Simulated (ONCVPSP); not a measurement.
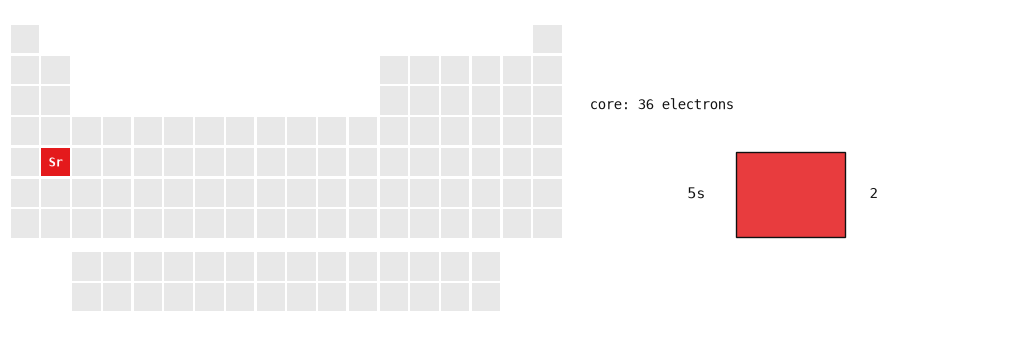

Left, the place of strontium in the periodic table; right, the valence shells of the reference configuration: a box for each of the 2l + 1 orbitals, shaded by the share of the shell that is filled, with the electron count at the right.

Sr: pseudopotential generation

Strontium (Sr, Z = 38), core [Kr], reference valence 5s2, valence charge 2. Computed at this level: ONCV potential, PBE, scalar-relativistic, made with ONCVPSP 4.0.1.

### Log (extracts)
```
ONCVPSP  (Optimized Norm-Conservinng Vanderbilt PSeudopotential)
scalar-relativistic version 4.0.1

#   n    l    f        energy (Ha)
    1    0    2.00    -5.8568928E+02
    2    0    2.00    -7.9306058E+01
    2    1    6.00    -7.0466507E+01
    3    0    2.00    -1.2266173E+01
    3    1    6.00    -9.4134686E+00
    3    2   10.00    -4.7044724E+00
    4    0    2.00    -1.5030625E+00
    4    1    6.00    -8.3869822E-01
    5    0    2.00    -1.2958662E-01

Reference configufation results
  iterations    20
  all-electron total energy (Ha)   -3.17949285D+03

Begin loop to  construct optimized pseudo wave functions
and semi-local pseudopoentials for all angular momenta

   Wellstate for l =  0  n =  9
     eigenvalue =   3.1704
     asymptotic potential =   3.6704
     half-point radius =  6.0951

   Wellstate for l =  0  n = 11
     eigenvalue =   6.4704
     asymptotic potential =   6.9704
     half-point radius =  5.7862

Calculating optimized projector #   1

 for l=   0

    Fraction of norm inside rc  0.323341
    Optimizing pswf for qcut=   1.90 a_B^-1,  ecut=   1.81 Ha
    Residual kinetic energy error=  1.97D-04 Ha

    Energy error per electron        Cutoff
         Ha          eV             Ha
         0.01000     0.27211        0.70
         0.00100     0.02721        1.41
         0.00010     0.00272        2.41
         0.00001     0.00027        7.00

Calculating optimized projector #   2

 for l=   0

    Fraction of norm inside rc  0.168425
    Optimizing pswf for qcut=   1.90 a_B^-1,  ecut=   1.81 Ha
    Residual kinetic energy error=  6.10D-01 Ha

    Energy error per electron        Cutoff
         Ha          eV             Ha
         0.01000     0.27211        9.18
         0.00100     0.02721       14.96
         0.00010     0.00272       32.12
         0.00001     0.00027       70.21

Calculating optimized projector #   3

 for l=   0

    Fraction of norm inside rc  0.138102
    Optimizing pswf for qcut=   1.90 a_B^-1,  ecut=   1.81 Ha
    Residual kinetic energy error=  1.27D+00 Ha

    Energy error per electron        Cutoff
         Ha          eV             Ha
         0.01000     0.27211       13.08
         0.00100     0.02721       17.61
         0.00010     0.00272       32.88
         0.00001     0.00027       67.53

WARNING wellstate: moderately localized bound state found for n= 5 l=  1
WARNING scattering state with energy  0.05000000
WARNING will be used for the first projector

   Wellstate for l =  1  n =  6
     eigenvalue =   0.0500
     asymptotic potential =   0.5500
     half-point radius = 25.4218

   Wellstate for l =  1  n =  8
     eigenvalue =   1.4500
     asymptotic potential =   1.9500
     half-point radius =  7.7187

   Wellstate for l =  1  n =  9
     eigenvalue =   2.8500
     asymptotic potential =   3.3500
     half-point radius =  6.6728

Calculating optimized projector #   1

 for l=   1

    Fraction of norm inside rc  0.085861
    Optimizing pswf for qcut=   2.30 a_B^-1,  ecut=   2.65 Ha
    Residual kinetic energy error=  6.32D-07 Ha

    Energy error per electron        Cutoff
         Ha          eV             Ha
         0.01000     0.27211        0.27
         0.00100     0.02721        0.89
         0.00010     0.00272        1.64
         0.00001     0.00027        2.24

Calculating optimized projector #   2

 for l=   1

    Fraction of norm inside rc  0.186851
    Optimizing pswf for qcut=   2.30 a_B^-1,  ecut=   2.65 Ha
    Residual kinetic energy error=  1.63D-02 Ha

    Energy error per electron        Cutoff
         Ha          eV             Ha
         0.01000     0.27211        2.74
         0.00100     0.02721        6.00
         0.00010     0.00272       18.38
         0.00001     0.00027       27.96

Calculating optimized projector #   3

 for l=   1

    Fraction of norm inside rc  0.189246
    Optimizing pswf for qcut=   2.30 a_B^-1,  ecut=   2.65 Ha
    Residual kinetic energy error=  1.51D-01 Ha

    Energy error per electron        Cutoff
         Ha          eV             Ha
         0.01000     0.27211        5.88
         0.00100     0.02721       10.38
         0.00010     0.00272       20.03
         0.00001     0.00027       30.45

WARNING wellstate: moderately localized bound state found for n= 4 l=  2
WARNING scattering state with energy  0.05000000
WARNING will be used for the first projector

   Wellstate for l =  2  n =  5
     eigenvalue =   0.0500
     asymptotic potential =   0.5500
     half-point radius = 25.1186

   Wellstate for l =  2  n =  7
     eigenvalue =   2.9500
     asymptotic potential =   3.4500
     half-point radius =  4.6158

Calculating optimized projector #   1

 for l=   2

    Fraction of norm inside rc  0.092939
    Optimizing pswf for qcut=   4.31 a_B^-1,  ecut=   9.27 Ha
    Residual kinetic energy error=  1.18D-05 Ha

    Energy error per electron        Cutoff
         Ha          eV             Ha
         0.01000     0.27211        3.99
         0.00100     0.02721        6.24
         0.00010     0.00272        7.86
         0.00001     0.00027        9.86

Calculating optimized projector #   2

 for l=   2

    Fraction of norm inside rc  0.208135
    Optimizing pswf for qcut=   4.31 a_B^-1,  ecut=   9.27 Ha
    Residual kinetic energy error=  7.10D-03 Ha

    Energy error per electron        Cutoff
         Ha          eV             Ha
         0.01000     0.27211        8.92
         0.00100     0.02721       23.12
         0.00010     0.00272       41.35
         0.00001     0.00027       77.56

Construct Vanderbilt / Kleinmman-Bylander projectors

B matrix Hermiticity error, ll=   0
   1   2   -4.0678E-05
   1   3   -1.6807E-04
   2   3   -1.0017E-04

  Orthonormal projector coefficients  6.5284E+00  4.2855E+00  6.5625E-01

B matrix Hermiticity error, ll=   1
   1   2   -1.4739E-05
   1   3    1.5933E-05
   2   3    5.3019E-05

  Orthonormal projector coefficients  3.4849E+00  1.0962E+00  2.1004E-01

B matrix Hermiticity error, ll=   2
   1   2   -3.3168E-05

  Orthonormal projector coefficients -3.0110E+00 -4.8544E-01

Model core correction analysis
  based on d2Exc/dn_idn_j

d2excae - all-electron derivatives

   -2.721334D-02

d2excps - pseudofunction derivatives with no core correction

   -3.057947D-02

rms 2nd derivative error    3.366132E-03

rmatch, rhocmatch    2.8882    0.0551

Teter function model core charge with specified parameters

d2excps - pseudofunction derivatives with core correction

   -2.607871D-02

rms 2nd derivative error    1.134629E-03

Pseudoatom total energy   -0.621072

Diagnostic tests using Vanderbilt-Kleinman-Bylander pseudopotentials
  1 or more projectors used as specified by nproj input data

   l    rcore       rmatch      e in        delta e   norm test  slope test

   0   3.5185857   3.6254176  -0.1295866   0.0000047   1.0000335   0.9990688
   0   3.5185857   3.6254176   3.1704134  -0.0000605   1.0003739   1.0003739
   0   3.5185857   3.6254176   6.4704134   0.0000908   1.0001972   1.0001972

   1   3.8720042   3.9895667   0.0500000  -0.0000081   1.0000417   1.0000417
   1   3.8720042   3.9895667   1.4500000   0.0001335   1.0000428   1.0000428
   1   3.8720042   3.9895667   2.8500000  -0.0000344   1.0001411   1.0001411

   2   2.6562139   2.7368623   0.0500000  -0.0000327   0.9999855   0.9999855
   2   2.6562139   2.7368623   2.9500000  -0.0001651   1.0000428   1.0000428

 Testing for bound ghosts
   n   l    E NL Schr. Eq   E Basis Diag.   E Cutoff

   1   0       -0.129582       -0.128451     15.05

   2   1       -0.047280       -0.043142     26.24

   3   2       -0.047107       -0.039833     36.63

 Testing for highly-localized positive-energy ghosts
       l    <radius>/rc     E Basis Diag.   E Cutoff

       0        0.558226        3.855930     15.05  WARNING - GHOST(+)

       1        0.284361        2.639280     26.24  WARNING - GHOST(+)

Test configuration 0

   n   l     f        eae           eps        diff
   1   0  2.0000 -585.68928267
   2   0  2.0000  -79.30605834
   2   1  6.0000  -70.46650741
   3   0  2.0000  -12.26617313
   3   1  6.0000   -9.41346860
   3   2 10.0000   -4.70447241
   4   0  2.0000   -1.50306254
   4   1  6.0000   -0.83869822
   5   0  2.0000   -0.12958662   -0.12958193    4.69D-06

    Total energies and differences
      AE_ref= -3.17949285D+03  AE_tst= -3.17949285D+03  dif=  0.00D+00
      PS_ref= -6.21072085D-01  PS_tst= -6.21072085D-01  dif=  0.00D+00
      PSP excitation error=  0.00D+00

Test configuration 1

   n   l     f        eae           eps        diff
   1   0  2.0000 -585.92572356
   2   0  2.0000  -79.54203432
   2   1  6.0000  -70.70250960
   3   0  2.0000  -12.50169746
   3   1  6.0000   -9.64896397
   3   2 10.0000   -4.93992021
   4   0  2.0000   -1.73573789
   4   1  6.0000   -1.06992142
   5   0  1.0000   -0.30679261   -0.30851695   -1.72D-03

    Total energies and differences
      AE_ref= -3.17949285D+03  AE_tst= -3.17927657D+03  dif=  2.16D-01
      PS_ref= -6.21072085D-01  PS_tst= -4.04029324D-01  dif=  2.17D-01
      PSP excitation error= -7.62D-04

Test configuration 2

   n   l     f        eae           eps        diff
   1   0  2.0000 -585.80116947
   2   0  2.0000  -79.41776390
   2   1  6.0000  -70.57822329
   3   0  2.0000  -12.37770295
   3   1  6.0000   -9.52498716
   3   2 10.0000   -4.81597225
   4   0  2.0000   -1.61349421
   4   1  6.0000   -0.94857998
   5   0  1.5000   -0.21536477   -0.21603657   -6.72D-04

    Total energies and differences
      AE_ref= -3.17949285D+03  AE_tst= -3.17940689D+03  dif=  8.60D-02
      PS_ref= -6.21072085D-01  PS_tst= -5.34963125D-01  dif=  8.61D-02
      PSP excitation error= -1.47D-04

Test configuration 3

   n   l     f        eae           eps        diff
   1   0  2.0000 -585.73898845
   2   0  2.0000  -79.35576002
   2   1  6.0000  -70.51616158
   3   0  2.0000  -12.31586684
   3   1  6.0000   -9.46313869
   3   2 10.0000   -4.75411860
   4   0  2.0000   -1.55170364
   4   1  6.0000   -0.88632070
   5   0  1.0000   -0.15363416   -0.15426637   -6.32D-04
   5   1  1.0000   -0.06708631   -0.06712339   -3.71D-05

    Total energies and differences
      AE_ref= -3.17949285D+03  AE_tst= -3.17940836D+03  dif=  8.45D-02
      PS_ref= -6.21072085D-01  PS_tst= -5.36300310D-01  dif=  8.48D-02
      PSP excitation error= -2.76D-04

Test configuration 4

   n   l     f        eae           eps        diff
   1   0  2.0000 -585.66945862
   2   0  2.0000  -79.28378153
   2   1  6.0000  -70.44442702
   3   0  2.0000  -12.24415948
   3   1  6.0000   -9.39142946
   3   2 10.0000   -4.68222763
   4   0  2.0000   -1.48138511
   4   1  6.0000   -0.81885305
   5   0  1.5000   -0.12383206   -0.12374873    8.33D-05
   4   2  0.5000   -0.03808887   -0.03903038   -9.42D-04

    Total energies and differences
      AE_ref= -3.17949285D+03  AE_tst= -3.17945074D+03  dif=  4.21D-02
      PS_ref= -6.21072085D-01  PS_tst= -5.79237239D-01  dif=  4.18D-02
      PSP excitation error=  2.74D-04
```

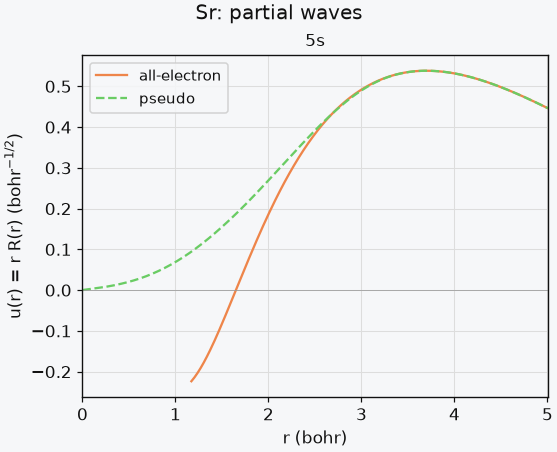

Pseudo-waves (dashed) against the all-electron radial functions (solid). The innermost oscillations of some all-electron curves aren't drawn. Reference configuration 5s2.

- Matching radii: 5s at 3.50 bohr. The curves merge smoothly, so the plot gives these only roughly.
- Nodes of the pseudo-waves: 5s has no node.
- Cutoffs needed: 1.4 Ha (loose) and 2.4 Ha (tight), as the cutoffs at which the residual kinetic energy of the hardest occupied pseudo-wave falls to 1 and 0.1 mHa per electron.

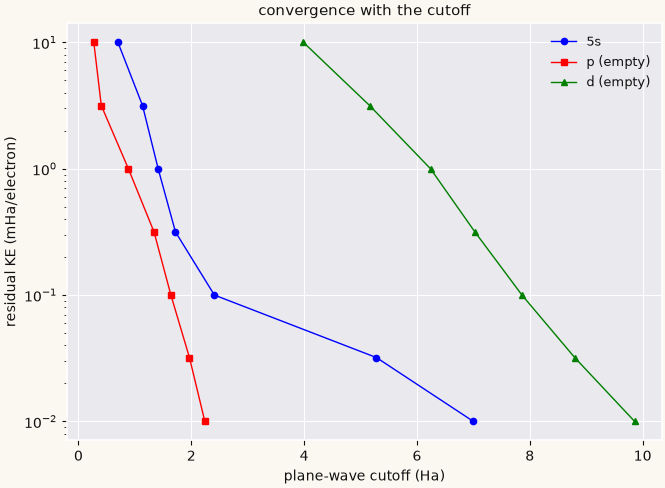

Residual kinetic energy of the pseudo-waves (the first of each channel, and further valence shells) beyond the plane-wave cutoff, as the generator prints it.

- Cutoffs for the occupied states: 1.4 Ha for 1 mHa and 2.4 Ha for 0.1 mHa per electron. The first is set by 5s.
- Cutoffs for 1 mHa per electron: d (empty): 6.2 Ha; 5s: 1.4 Ha; p (empty): 0.9 Ha.
- Hardest wave at 1 mHa per electron: d (empty), with rc = 2.65 bohr and qcut = 4.3 1/bohr. The optimisation minimises, but can't always remove, the kinetic energy above qcut²/2 = 9.2 Ha, and a larger rc would as a rule soften the wave at some cost in transferability.

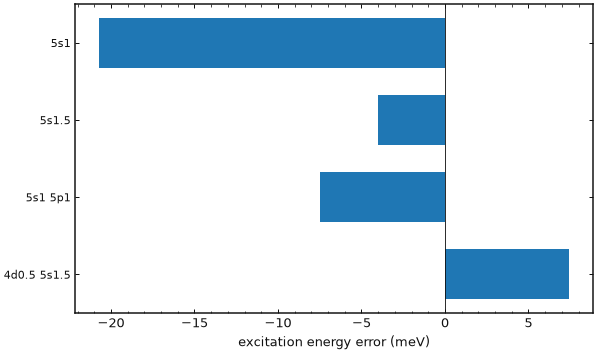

Errors, all-electron minus pseudo, of the energies of valence configurations relative to the unpolarised reference 5s2.

- Worst configuration: 5s1 (charge +1): the error is -21 meV on an all-electron energy of +5.89 eV relative to the reference, or 0.35 %.
- Errors in meV: 5s1: -21; 5s1.5: -4.0; 5s1 5p1: -7.5; 4d0.5 5s1.5: +7.5.
- Configurations within 10 meV and within 50 meV: 3 and 4 of 4.

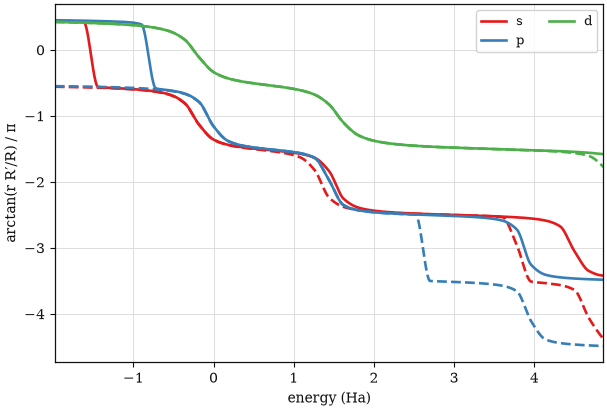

Unwrapped phase arctan(r R′/R) in units of π against energy, all-electron (solid) and pseudo (dashed); the pseudo phase is matched to the all-electron one at the reference energy. Here R(r) is the radial function. A near-vertical step is a level narrower than the spacing of the points behind the curves. Not drawn: f: not judged.

- Range over which the phases agree within 0.05 rad: s: between about -1.5 and 0.8 Ha; p: between about -0.7 and 2.6 Ha; d: up to about 4.5 Ha.
- Ghost states: Going away from the reference energies, the phases part by more than π/2 in: s at about 3.8 Ha (above its reference energy, pseudo phase lower, at the flagged ghost); s at about -1.5 Ha (below its reference energy, pseudo phase lower, at the 4s core level, which only the all-electron atom has); p at about 2.6 Ha (above its reference energy, pseudo phase lower, at the flagged ghost); p at about -0.8 Ha (below its reference energy, pseudo phase lower, at the 4p core level, which only the all-electron atom has). Such a step is either a state that only one of the two atoms has or an ordinary level shifted in energy. The separate test gives: no bound ghost flagged; GHOST(+) flagged for s at 104.9 eV, p at 71.8 eV.

### Input file
```
# ATOM AND REFERENCE CONFIGURATION
# atsym  z   nc   nv     iexc    psfile
  Sr 38.00    8    1        4      upf
#
#   n    l    f
    1    0    2.00
    2    0    2.00
    2    1    6.00
    3    0    2.00
    3    1    6.00
    3    2   10.00
    4    0    2.00
    4    1    6.00
    5    0    2.00
#
# PSEUDOPOTENTIAL AND OPTIMIZATION
# lmax
    2
#
#   l,   rc,      ep,       ncon, nbas, qcut
    0    3.50    0.00    3    6    1.90
    1    3.85    0.39    3    8    2.30
    2    2.65    0.20    3    7    4.30
#
# LOCAL POTENTIAL
# lloc, lpopt,  rc(5),   dvloc0
    4    5    1.75    1.00
#
# VANDERBILT-KLEINMAN-BYLANDER PROJECTORs
# l, nproj, debl
    0    3    3.30
    1    3    1.40
    2    2    2.90
#
# MODEL CORE CHARGE
# icmod, fcfact, rcfact
    3    3.50    1.40
#
# LOG DERIVATIVE ANALYSIS
# epsh1, epsh2, depsh
   -2.00    5.00    0.02
#
# OUTPUT GRID
# rlmax, drl
    6.00    0.01
#
# TEST CONFIGURATIONS
# ncnf
    4
# nvcnf
#   n    l    f
    1
    5    0    1.00
#
    1
    5    0    1.50
#
    2
    5    0    1.00
    5    1    1.00
#
    2
    5    0    1.50
    4    2    0.50
#
```

Launched with:
```bash
oncvpsp.x < Sr.dat > Sr.out
```

### Key numbers

- outcome: generated, with a spurious state above the valence levels
- cutoffs needed: 1.4 Ha and 2.4 Ha (the cutoffs at which the residual kinetic energy of the hardest occupied pseudo-wave falls to 1 and 0.1 mHa per electron); the channels without a valence shell are harder: d needs 6 Ha for 1 mHa
- ghost test: no bound ghost flagged; GHOST(+) flagged for s at 104.9 eV, p at 71.8 eV
- largest excitation error: -21 meV (all-electron minus pseudo) for 5s1, out of 4 test configurations
- rms error of d²Exc/dni dnj: 3.37 mHa without and 1.13 mHa with the model core
- clearest signs, in the scattering phases, of states that the all-electron atom lacks: p near 2.6 Ha
- range over which the phases arctan(r R′/R) at the test radius agree within 0.05 rad (a looser test near the poles than one of phase shifts): s: between about -1.5 and 0.8 Ha; p: between about -0.7 and 2.6 Ha; d: up to about 4.5 Ha; f: not judged, local potential alone
- hardware: 1 CPU thread, shared host
- wall time: 5.2 s

### Remarks

The scattering phases show a p state near 2.6 Ha, 2.6 Ha above the channel's reference energy, that the all-electron atom lacks; it spoils states at that energy. Warnings of the program, in the generation or the tests: wellstate: moderately localized bound state found for n= 4 l= 2; wellstate: moderately localized bound state found for n= 5 l= 1.
